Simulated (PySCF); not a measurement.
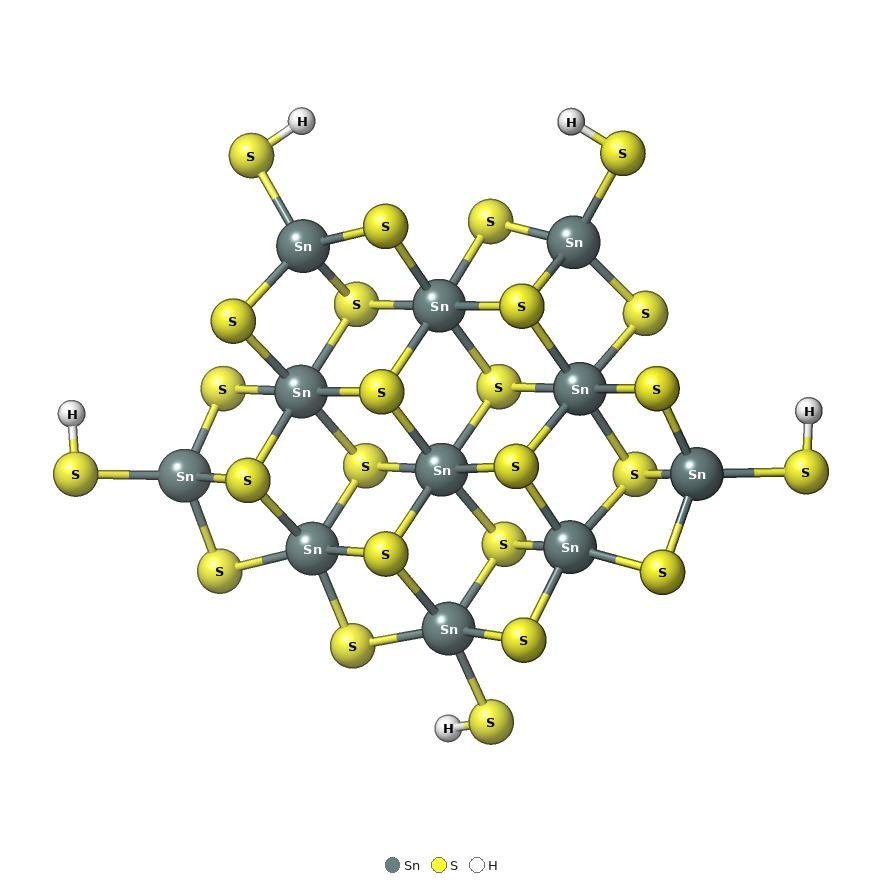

The species has charge −1 and is a spin singlet. The computed structure is the end point of a GFN1-xTB optimisation. No frequency run is at hand to confirm it as a minimum. Level of theory: PBE/def2-SVP, gas phase, core potentials on Sn (PySCF 2.14.0). Excitations: vertical, linear response.

Q: Estimate the lowest vertical singlet excitation.

A: 1.76 eV.

Q: What is the HOMO energy (Kohn–Sham orbital)?

A: −3.44 eV.

Q: Estimate the LUMO energy (Kohn–Sham orbital).

A: −1.70 eV.

Q: Estimate the mean static polarisability.

A: 863.8 bohr³.

The geometry is semi-empirical. Around Sn such bond lengths and angles can be off by a tenth of an ångström or more and by several degrees, and values that hang on the shape move with them.

Cost: the TDDFT PBE/def2-SVP run behind this (41 atoms in its input) needed 3.1 min of wall time on 4 threads of Arm Neoverse N1, with a peak memory of 3.1 GiB. The host was shared with other jobs, which can slow a run.
